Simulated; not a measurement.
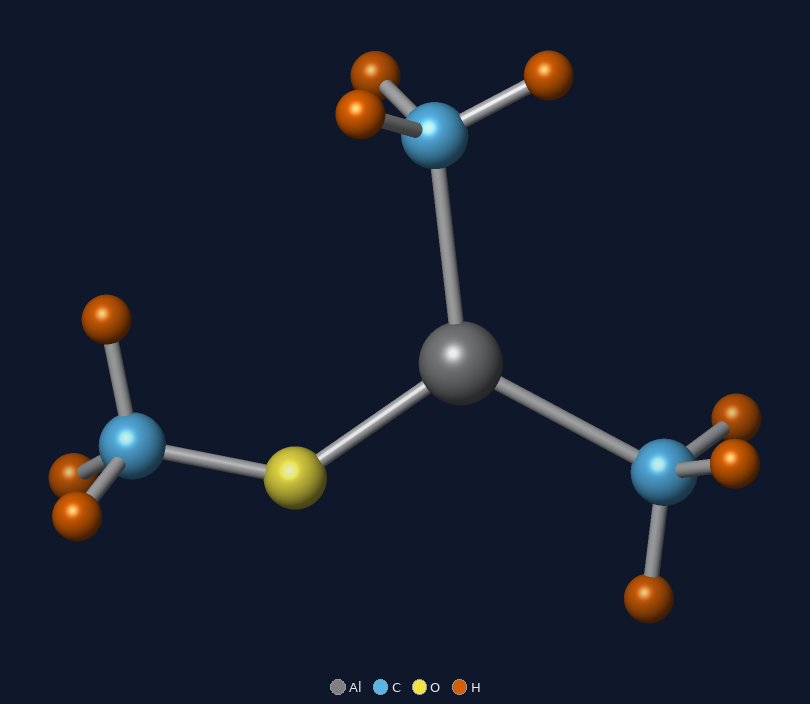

Ball-and-stick drawing of a structure.

What is the molecular formula?

C₃H₉AlO, 14 atoms: 3 carbon, 9 hydrogen, 1 aluminium and 1 oxygen.

How many bonds of each kind are drawn?

9 C–H, 2 C–Al, 1 C–O, 1 Al–O. Sticks follow a distance rule.

The parts below concern this one geometry. Atoms keep their numbers from picture to picture. The computed structure is the end point of a PBE0-D4/def2-TZVP optimisation.

**Shape**

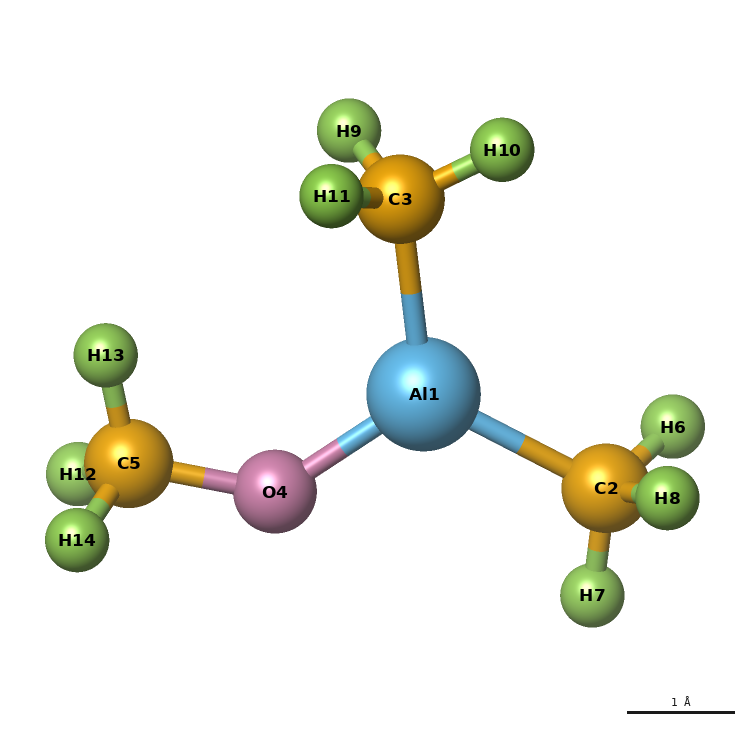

The atoms are numbered.

Give these bond angles: C2–Al1–C3, C2–Al1–O4, C3–Al1–O4, Al1–C2–H6, Al1–C2–H7, Al1–C2–H8, Al1–C3–H9, Al1–C3–H10, Al1–C3–H11, Al1–O4–C5, O4–C5–H12, O4–C5–H13, O4–C5–H14.

```
     angle  degrees
 C2–Al1–C3    125.1
 C2–Al1–O4    116.3
 C3–Al1–O4    118.6
 Al1–C2–H6    111.3
 Al1–C2–H7    111.9
 Al1–C2–H8    111.1
 Al1–C3–H9    111.2
Al1–C3–H10    112.3
Al1–C3–H11    111.6
 Al1–O4–C5    133.4
 O4–C5–H12    110.3
 O4–C5–H13    112.8
 O4–C5–H14    110.3
```

**Electronic properties**

Level of theory: RKS PBE0-D4/def2-TZVP.

Computed properties:

- dipole moment: 0.90 D
- harmonic zero-point energy: 296.5 kJ/mol
- dispersion correction: −19.2 kJ/mol

**Charges**

The questions are on Mulliken charges. Method: RKS PBE0-D4/def2-TZVP.

Give the Mulliken charges atom by atom.

| atom | value (e) |
| --- | --- |
| Al1 | 0.60 |
| C2 | −0.61 |
| C3 | −0.64 |
| O4 | −0.34 |
| C5 | −0.20 |
| H6 | 0.14 |
| H7 | 0.15 |
| H8 | 0.14 |
| H9 | 0.14 |
| H10 | 0.15 |
| H11 | 0.14 |
| H12 | 0.11 |
| H13 | 0.10 |
| H14 | 0.11 |

**Vibrations**

Harmonic vibrations computed with RKS PBE0-D4/def2-TZVP at a stationary point of the same level.

List the wavenumbers.

36 modes: 41, 50, 91, 104, 116, 159, 212, 252, 534, 578, 622, 674, 690, 722, 788, 1174, 1190, 1216, 1219, 1228, 1441, 1442, 1444, 1445, 1484, 1493, 1501, 2993, 3034, 3038, 3053, 3068, 3107, 3108, 3125, 3136 cm⁻¹.

Mulliken values depend strongly on the basis set and can even reverse the polarity of a bond.

Wall-clock times with 14 atoms in the input: PBE0-D4/def2-TZVP relaxation, 46 s; PBE0-D4/def2-TZVP vibrational analysis, 82 s. They ran on one NVIDIA H100 GPU, with 4 threads of AMD EPYC 7R13. Launch command: `dft run in.yaml --threads 4 --pin off --events-out ev --progress --plain --max-ram 46080MiB --backend cuda --devices 0, --max-vram 37GiB`. The times give a sense of scale, and aren't a controlled comparison. The hosts and some GPUs were shared with other jobs. The program was a development build.
